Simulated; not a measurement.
# Si: from a guess to a relaxed structure, part 2 of 2

The task: take a trial cell of Si to zero force and stress.

DFT PBE, scalar-relativistic, plane waves, PAW. Earlier steps stand in the parts before.

## 4. Relaxation on the finer mesh

The end of the coarse run is made exact in the group found at a tolerance of 0.06 Å and reduced to its primitive cell, now 4 atoms.

Input file input.yaml:

```yaml
crystal:
  lattice:
    - [0.0, 3.0850477864, 4.5759860585]
    - [3.0636006668, 0.0, 4.5759860585]
    - [3.0636006668, 3.0850477864, 0.0]
  atoms:
    - { symbol: Si, position: [0.75, 0.75, 0.75] }
    - { symbol: Si, position: [0.25, 0.25, 0.25] }
    - { symbol: Si, position: [0.6282848914, 0.6282848914, 0.3717151086] }
    - { symbol: Si, position: [0.3717151086, 0.3717151086, 0.6282848914] }
basis:
  ecutwfc: 420
kpoints:
  mp_grid: { grid: [12, 12, 12] }
hamiltonian:
  xc: pbe
scf:
  occupations: { method: gaussian, width: 0.1 }
output:
  forces: true
  stress: true
  eigenvalues: true
  write_density: true
  write_potential: true
  elf: true
  volumetric_format: npy
relax:
  adjacent_minimum: "off"
  f_tol: 0.01
  max_steps: 80
  cell: { stress_tol: 0.05 }
```

Command:

```sh
> dft run input.yaml --threads 1 --pin off --max-ram 2560MiB --backend cpu --events-out ev --progress --plain --runs-dir out
```

The log of the run:

```text
Warning: RAYON_NUM_THREADS=1 ignored (pool sized by the plan → 1); use --threads N
Engine: dft, aarch64-unknown-linux-gnu
Pseudopotentials: kind: paw
Pseudopotential: Si, paw, valence charge 4, recommended cutoff 420 eV (normal), Si.paw
Functional definition: PBE
  parameter kappa = 0.804
  parameter beta = 0.06672455060314922
  exchange = pbe_x(kappa = kappa, mu = beta*pi^2/3)
  correlation = pbe_c(beta = beta)
Crystal: 4 atoms, lattice volume = 86.499 Å³
Basis set: ecut = 420 eV, 1703 PW (Γ), exchange–correlation on 80×80×60 points (8 copies of the dense FFT grid, shifted against one another)
Bands: 12, of which v1, the nominal top of the filled ones, is band 8 counted from 1 (7 counted from 0)
Symmetry: 8 space group operations
Space group: Fmmm (ITA 69), of the structure as read, at distance tolerance 4.4e-5 Å
k-points: 280 of 1728
Non-local potential: Si, projectors of the file, l = 0: 2, l = 1: 2, l = 2: 2
PAW form: soft (Blöchl's): semilocal exchange-correlation on the pseudo side does not see the compensation charge
PAW one-centre angular grid: Si, 110 points (default); XC on 64 Gauss nodes
Initial density: superposition of atomic densities (neutral atoms: chi_scale 0, normalization atom), corrected by the library's trained network
Initial wavefunctions: pseudopotential atomic-orbital guess
Functional: x = pbe(κ = 0.804, μ = 0.2195149727645171), c = pbe(β = 0.06672455060314922)
SCF iter   1: F=—  HF=-2541.796369 eV  |F-HF|=—  |Δ(HF+E_count)|=         —  Δρ=2.77e-3  dr2=8.65e-3  ethr=1.77e-3  ⟨swp⟩=6.4  Hψ=25563  notcnv=0
preconditioner: auto → LDOS  [metal: Δε(μ)=0.012 eV  Ē_g=7.513 eV  σ=0.100 eV  W_gap=0.07  n_scr=14 (ndim 8)  ℏωp=16.0 eV  f_vac=0.023  D(μ)=1.13/eV (n_scr^D=2)  β→1.0]
SCF iter   2: F=—  HF=-2541.795117 eV  |F-HF|=—  |Δ(HF+E_count)|=   1.25e-3  Δρ=6.78e-4  dr2=5.12e-4  ethr=5.41e-5  ⟨swp⟩=2.1  Hψ=7728  notcnv=0
SCF iter   3: F=—  HF=-2541.795142 eV  |F-HF|=—  |Δ(HF+E_count)|=   2.51e-5  Δρ=1.62e-4  dr2=6.75e-5  ethr=3.20e-6  ⟨swp⟩=2.0  Hψ=5392  notcnv=0
SCF iter   4: F=—  HF=-2541.795127 eV  |F-HF|=—  |Δ(HF+E_count)|=   1.45e-5  Δρ=4.16e-5  dr2=2.63e-6  ethr=4.22e-7  ⟨swp⟩=2.1  Hψ=5022  notcnv=0
SCF iter   5: F=—  HF=-2541.795129 eV  |F-HF|=—  |Δ(HF+E_count)|=   1.98e-6  Δρ=1.08e-5  dr2=1.53e-7  ethr=1.64e-8  ⟨swp⟩=2.1  Hψ=5417  notcnv=0
SCF iter   6: F=-2541.795129 eV  HF=-2541.795129 eV  |F-HF|=1.50e-9  |Δ(HF+E_count)|=   1.53e-7  Δρ=1.39e-6  dr2=2.84e-9  ethr=6.25e-10  ⟨swp⟩=11.5  Hψ=28637  notcnv=0
SCF 1 converged in 6 iterations: F = -2541.795129 eV  dr2 = 2.84e-9
relax step   1: F+E_penalty+E_count = -2541.79512946 eV  Δ(F+E_penalty+E_count) = +0.000e0 eV  max|allowed force component| = 3.538e-2 eV/Å  Δτ_max = 0.0000 Å  P = +0.037 GPa  Ω = 86.499 Å³  (6 SCF iters, dr2 threshold 1.00e-7 eV, accepted)
Crystal: 4 atoms, lattice volume = 86.529 Å³
Basis set: ecut = 420 eV, 1711 PW (Γ), exchange–correlation on 80×80×60 points (8 copies of the dense FFT grid, shifted against one another)
Initial density: handed on by an earlier stage of this run
Initial wavefunctions: those handed on with the density
iter 1 solved again at ethr=1.55e-6 eV; its pass at ethr=3.10e-3 eV (dr2=2.48e-4 eV) is discarded
SCF iter   1: F=—  HF=-2541.796444 eV  |F-HF|=—  |Δ(HF+E_count)|=         —  Δρ=4.99e-4  dr2=3.08e-4  ethr=1.55e-6  ⟨swp⟩=2.6  Hψ=27426  notcnv=0
preconditioner: auto → LDOS  [metal: Δε(μ)=0.009 eV  Ē_g=7.501 eV  σ=0.100 eV  W_gap=0.05  n_scr=14 (ndim 8)  ℏωp=16.0 eV  f_vac=0.020  D(μ)=1.10/eV (n_scr^D=2)  β→1.0]
SCF iter   2: F=—  HF=-2541.796426 eV  |F-HF|=—  |Δ(HF+E_count)|=   1.79e-5  Δρ=2.46e-4  dr2=1.55e-4  ethr=1.55e-6  ⟨swp⟩=2.1  Hψ=5442  notcnv=0
SCF iter   3: F=—  HF=-2541.796375 eV  |F-HF|=—  |Δ(HF+E_count)|=   5.18e-5  Δρ=4.54e-5  dr2=3.53e-6  ethr=9.71e-7  ⟨swp⟩=2.2  Hψ=5121  notcnv=0
SCF iter   4: F=-2541.796374 eV  HF=-2541.796374 eV  |F-HF|=4.28e-8  |Δ(HF+E_count)|=   3.10e-7  Δρ=8.04e-6  dr2=5.61e-8  ethr=2.50e-9  ⟨swp⟩=11.9  Hψ=30215  notcnv=0
SCF 2 converged in 4 iterations: F = -2541.796374 eV  dr2 = 5.61e-8
relax step   2: F+E_penalty+E_count = -2541.79637425 eV  Δ(F+E_penalty+E_count) = -1.245e-3 eV  max|allowed force component| = 5.556e-2 eV/Å  Δτ_max = 0.0041 Å  P = +0.024 GPa  Ω = 86.529 Å³  energy of the carried Pulay correction = -3.342e-6 eV  (4 SCF iters, dr2 threshold 4.00e-7 eV, accepted)
Crystal: 4 atoms, lattice volume = 86.545 Å³
iter 1 solved again at ethr=1.26e-7 eV; its pass at ethr=3.10e-3 eV (dr2=2.02e-5 eV) is discarded
SCF iter   1: F=—  HF=-2541.796525 eV  |F-HF|=—  |Δ(HF+E_count)|=         —  Δρ=1.60e-4  dr2=2.25e-5  ethr=1.26e-7  ⟨swp⟩=3.0  Hψ=27121  notcnv=0
preconditioner: auto → LDOS  [metal: Δε(μ)=0.019 eV  Ē_g=7.499 eV  σ=0.100 eV  W_gap=0.10  n_scr=14 (ndim 8)  ℏωp=16.0 eV  f_vac=0.020  D(μ)=1.11/eV (n_scr^D=2)  β→1.0]
SCF iter   2: F=—  HF=-2541.796517 eV  |F-HF|=—  |Δ(HF+E_count)|=   7.41e-6  Δρ=5.97e-5  dr2=9.17e-6  ethr=1.26e-7  ⟨swp⟩=2.0  Hψ=5352  notcnv=0
SCF iter   3: F=—  HF=-2541.796515 eV  |F-HF|=—  |Δ(HF+E_count)|=   2.63e-6  Δρ=1.59e-5  dr2=4.77e-7  ethr=5.73e-8  ⟨swp⟩=2.0  Hψ=5185  notcnv=0
SCF iter   4: F=-2541.796515 eV  HF=-2541.796515 eV  |F-HF|=3.88e-9  |Δ(HF+E_count)|=   1.20e-7  Δρ=2.62e-6  dr2=1.06e-8  ethr=1.21e-9  ⟨swp⟩=10.1  Hψ=27419  notcnv=0
SCF 3 converged in 4 iterations: F = -2541.796515 eV  dr2 = 1.06e-8
relax step   3: F+E_penalty+E_count = -2541.79651456 eV  Δ(F+E_penalty+E_count) = -1.403e-4 eV  max|allowed force component| = 1.863e-2 eV/Å  Δτ_max = 0.0030 Å  P = -0.010 GPa  Ω = 86.545 Å³  energy of the carried Pulay correction = -5.114e-6 eV  (4 SCF iters, dr2 threshold 1.93e-7 eV, accepted)
Crystal: 4 atoms, lattice volume = 86.540 Å³
iter 1 solved again at ethr=8.33e-9 eV; its pass at ethr=3.10e-3 eV (dr2=1.33e-6 eV) is discarded
SCF iter   1: F=—  HF=-2541.796538 eV  |F-HF|=—  |Δ(HF+E_count)|=         —  Δρ=3.65e-5  dr2=1.71e-6  ethr=8.33e-9  ⟨swp⟩=2.9  Hψ=26977  notcnv=0
preconditioner: auto → LDOS  [metal: Δε(μ)=0.019 eV  Ē_g=7.500 eV  σ=0.100 eV  W_gap=0.10  n_scr=14 (ndim 8)  ℏωp=16.0 eV  f_vac=0.020  D(μ)=1.11/eV (n_scr^D=2)  β→1.0]
SCF iter   2: F=—  HF=-2541.796531 eV  |F-HF|=—  |Δ(HF+E_count)|=   6.30e-6  Δρ=2.08e-5  dr2=1.16e-6  ethr=8.33e-9  ⟨swp⟩=2.1  Hψ=5511  notcnv=0
SCF iter   3: F=-2541.796531 eV  HF=-2541.796531 eV  |F-HF|=3.74e-9  |Δ(HF+E_count)|=   3.76e-7  Δρ=3.32e-6  dr2=1.03e-8  ethr=1.36e-10  ⟨swp⟩=7.9  Hψ=23808  notcnv=0
SCF 4 converged in 3 iterations: F = -2541.796531 eV  dr2 = 1.03e-8
relax step   4: F+E_penalty+E_count = -2541.79653101 eV  Δ(F+E_penalty+E_count) = -1.645e-5 eV  max|allowed force component| = 1.302e-3 eV/Å  Δτ_max = 0.0006 Å  P = -0.001 GPa  Ω = 86.540 Å³  energy of the carried Pulay correction = -4.494e-6 eV  (3 SCF iters, dr2 threshold 2.17e-8 eV, accepted)
Initial wavefunctions: pseudopotential atomic-orbital guess (no wavefunctions were taken with the density)
iter 1 solved again at ethr=2.49e-7 eV; its pass at ethr=3.10e-3 eV (dr2=3.99e-5 eV) is discarded
SCF iter   1: F=—  HF=-2541.796546 eV  |F-HF|=—  |Δ(HF+E_count)|=         —  Δρ=5.80e-6  dr2=1.14e-8  ethr=2.49e-7  ⟨swp⟩=3.1  Hψ=35663  notcnv=0
eigensolver tolerance schedule: the retry pair's looser diagonalisation over-reported the residual by 3491.42 of it (diagonalisation noise at 0.39 of the residual, at the tolerance the schedule requests for it); recorded, not acted on — ethr = c·dr2/N_el stays at c = 1.0e-1
preconditioner: auto → LDOS  [metal: Δε(μ)=0.019 eV  Ē_g=7.500 eV  σ=0.100 eV  W_gap=0.11  n_scr=14 (ndim 8)  ℏωp=16.0 eV  f_vac=0.020  D(μ)=1.11/eV (n_scr^D=2)  β→1.0]
SCF iter   2: F=—  HF=-2541.796540 eV  |F-HF|=—  |Δ(HF+E_count)|=   5.23e-6  Δρ=1.59e-6  dr2=5.18e-9  ethr=7.14e-11  ⟨swp⟩=3.1  Hψ=7487  notcnv=0
SCF iter   3: F=—  HF=-2541.796540 eV  |F-HF|=—  |Δ(HF+E_count)|=   1.87e-9  Δρ=5.41e-7  dr2=3.60e-10  ethr=3.24e-11  ⟨swp⟩=2.1  Hψ=5139  notcnv=0
SCF iter   4: F=-2541.796540 eV  HF=-2541.796540 eV  |F-HF|=1.00e-11  |Δ(HF+E_count)|=  3.57e-10  Δρ=1.01e-7  dr2=7.37e-12  ethr=1.00e-12  ⟨swp⟩=5.8  Hψ=20247  notcnv=0
SCF 5 converged in 4 iterations: F = -2541.796540 eV  dr2 = 7.37e-12
relax step   5: F+E_penalty+E_count = -2541.79654034 eV  Δ(F+E_penalty+E_count) = -9.335e-6 eV  max|allowed force component| = 1.294e-3 eV/Å  Δτ_max = 0.0000 Å  P = -0.001 GPa  Ω = 86.540 Å³  stress off target by 1.23e-2 GPa  SCF on the basis re-selected at this cell (its energy is not comparable with the rows above)  (4 SCF iters)
basis re-selected at this cell: Δ(F+E_penalty+E_count) = -9.335e-6 eV, ΔP = +0.000 GPa vs the last step (what re-selecting the basis moved, of the pressure what is left beyond the Pulay correction that the steps carried, after the strain that the cell walked since its last selection, with what the two solves' SCF thresholds leave and, on support functions, any second-order correction that the steps lacked; it is no measure of the basis error at this ecutwfc). This SCF's stress stands 1.23e-2 GPa from its target on what of the cell is left free (relax.cell.stress_tol is 5.00e-2 GPa) and its largest allowed force component is 1.29e-3 eV/Å (relax.f_tol is 1.00e-2 eV/Å): within both
SCF converged after 4 iterations
Free energy (F): -2541.796540 eV
Harris-Foulkes:  -2541.796540 eV  (|F-HF|=1.00e-11)
Internal energy: -2541.791006 eV  (E = F + TS)
E sigma→0 (E₀):  -2541.793773 eV
Entropy (-TS):   -0.005534 eV (-1.384 meV/atom)
Fermi energy:    5.785851 eV
--- Per-component energies (eV) ---
  E_band       = 6.748159
  E_kinetic    = 159.728640
  E_local      = -164.846116  (includes V_loc(G=0)·N_el)
  E_nonlocal   = 103.252465
  E_hartree    = 51.912806
  E_xc         = -220.321356
  E_vxc        = -186.284180  (∫ρ·V_xc dr)
  E_paw        = -2050.074640  (= ΣΔE_a)
  E_vpaw       = -8.928280  (= ΣTr[D̂ρ^β])
  E_aug_tail   = 0.000026  (compensation charges beyond the density's cutoff)
  E_ewald      = -421.442832
  E_smearing   = -0.005534  (= −TS)
  E_closure    = 0.000000  (closes the sum)
  Σ components = -2541.796540   (vs F -2541.796540, Δ=0.00e0)
--- Forces (eV/Å), atoms counted from 1 ---
  atom   1  Si    -0.00000000    -0.00000000     0.00000000
  atom   2  Si     0.00000000     0.00000000    -0.00000000
  atom   3  Si     0.00000000     0.00000000     0.00129391
  atom   4  Si    -0.00000000    -0.00000000    -0.00129391
  max |Σ_I F_I| component: 0.00e0 eV/Å
--- Stress (GPa, compression-positive) ---
        0.005456       0.000000       0.000000
        0.000000      -0.012253       0.000000
        0.000000       0.000000       0.004307
  P = ⅓ Tr σ = -0.0008 GPa (-0.008 kbar)
--- Band table (eV; the first three rows and the last of 280) ---
  k-point 0: bands = ["-6.7278", "-0.7726", "0.2487", "0.8489", "1.2514", "1.2531", "4.2523", "4.2553", "4.9270", "5.8625", "8.0835", "9.1667"]
  k-point 1: bands = ["-6.6717", "-1.0190", "0.2108", "0.4405", "1.2888", "1.9299", "3.9967", "4.2162", "5.0879", "6.0316", "8.2676", "8.6462"]
  k-point 2: bands = ["-6.5041", "-1.6359", "-0.2816", "0.6938", "1.3984", "2.6542", "3.6228", "4.0844", "5.5965", "6.0971", "8.1319", "8.7073"]
  k-point 279: bands = ["-6.1069", "-3.5768", "0.5859", "0.8280", "0.8294", "3.5896", "5.3604", "5.6535", "5.6590", "7.1350", "7.8918", "9.4179"]
--- Relaxed structure (4 steps of the walk, 4 accepted, 1 SCFs on fresh bases) ---
  F+E_penalty+E_count = -2541.79654034 eV   max|allowed force component| = 1.294e-3 eV/Å   (the final SCF, on the basis selected at the relaxed cell)
  cell:  # Å, volume = 86.5398 Å³
    - [1.919972351201988e-33, 3.083319093253179, 4.553011948510311]
    - [3.0822543489469623, -1.0652023518618864e-33, 4.553011948510311]
    - [3.0822543489469623, 3.083319093253179, 1.331810124698961e-33]
  atoms:
    - { symbol: Si, position: [0.75, 0.7500000000000002, 0.7499999999999999] }
    - { symbol: Si, position: [0.25, 0.2500000000000001, 0.24999999999999994] }
    - { symbol: Si, position: [0.6284655058939199, 0.6284655058939199, 0.3715344941060801] }
    - { symbol: Si, position: [0.37153449410608014, 0.37153449410608025, 0.6284655058939198] }
```

It took 1.7 min on 1 thread of Arm Neoverse V2, shared host; peak memory 0.56 GiB.

Step by step:

```
step  energy from step 1 (eV/cell)  largest force component (eV/Å)  pressure (GPa)  volume (Å³)
   1                        0.0000                          0.0354            0.04        86.50
   2                       -0.0012                          0.0556            0.02        86.53
   3                       -0.0014                          0.0186           -0.01        86.55
   4                       -0.0014                          0.0013            0.00        86.54
   5                       -0.0014                          0.0013            0.00        86.54
```

Step 1 is the start. Step 5 repeats the geometry before it on a plane-wave basis chosen anew for that cell, so its energy need not be comparable with the rows above.

Lengths and angles in the start's conventional setting:

|  | before | after | change |
| --- | --- | --- | --- |
| a (Å) | 6.127 | 6.165 | +0.6 % |
| b (Å) | 6.170 | 6.167 | -0.1 % |
| c (Å) | 9.152 | 9.106 | -0.5 % |
| volume (Å³/atom) | 21.62 | 21.63 | 0.0 % |
| shortest distance (Å) | 2.348 | 2.340 | -0.4 % |
| space group (0.01 Å) | Fmmm | I4/mmm | changed |

Forces and stress were held to the start's 8 operations: a distortion of lower symmetry was not tested.

The maps below are laid out on this run's own conventional cell (a, b, c = 4.360, 4.360, 9.106 Å).

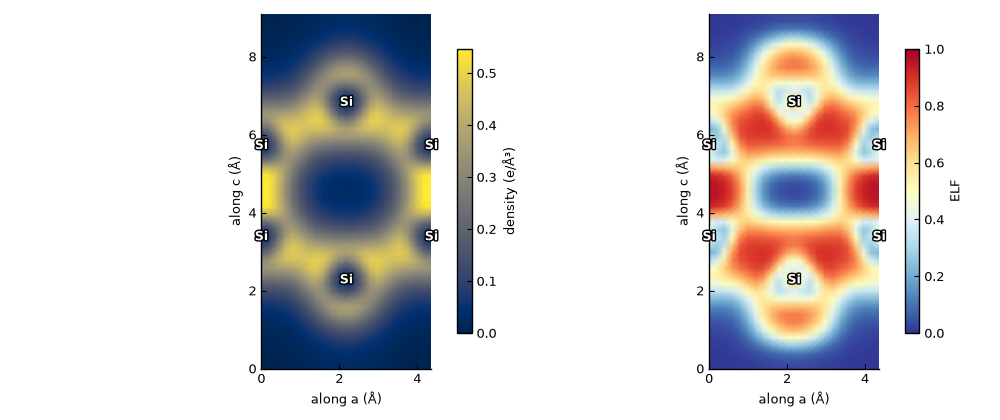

Density (left) and ELF (right) in a lattice plane of the grid's cell (edges 4.36 and 9.11 Å, at 0.000 of the third edge), which holds Si. Only atoms in the plane are labelled. Both are smooth fields of the valence electrons: close to the nuclei they are not physical.

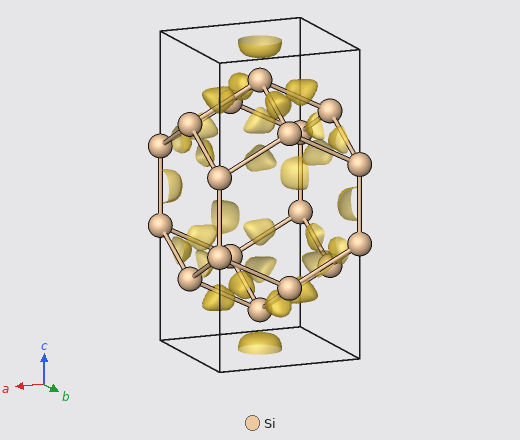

Surface of ELF = 0.85, drawn in one cell.

Maxima of ELF outside the ion cores: 0.96 on the Si–Si line, 1.2 Å from Si.

## 5. Results

This closing draws on all 2 parts. Changes of volume or cell count from the first structure of part 1.

| quantity | value |
| --- | --- |
| symmetry at the end (tolerance 0.05 Å) | space group I4/mmm (No. 139) |
| conventional cell | a = 4.360 Å, b = 4.360 Å, c = 9.106 Å, α = 90.00°, β = 90.00°, γ = 90.00° |
| volume | 21.63 Å³/atom |
| energy over the standard state | +0.36 eV/atom |
| gap on the mesh | none (metal) |

What this shows: The symmetry goes from space group Amm2 (No. 38) to space group I4/mmm (No. 139) (read at 0.05 Å; 0.001 Å gives Fmmm (No. 69)), and the volume per atom grows by 6.8 % from the first guess. It lies above the element's standard state, so it is metastable at best. No finished test with a distortion of lower symmetry is shown, so the end may be a saddle point.
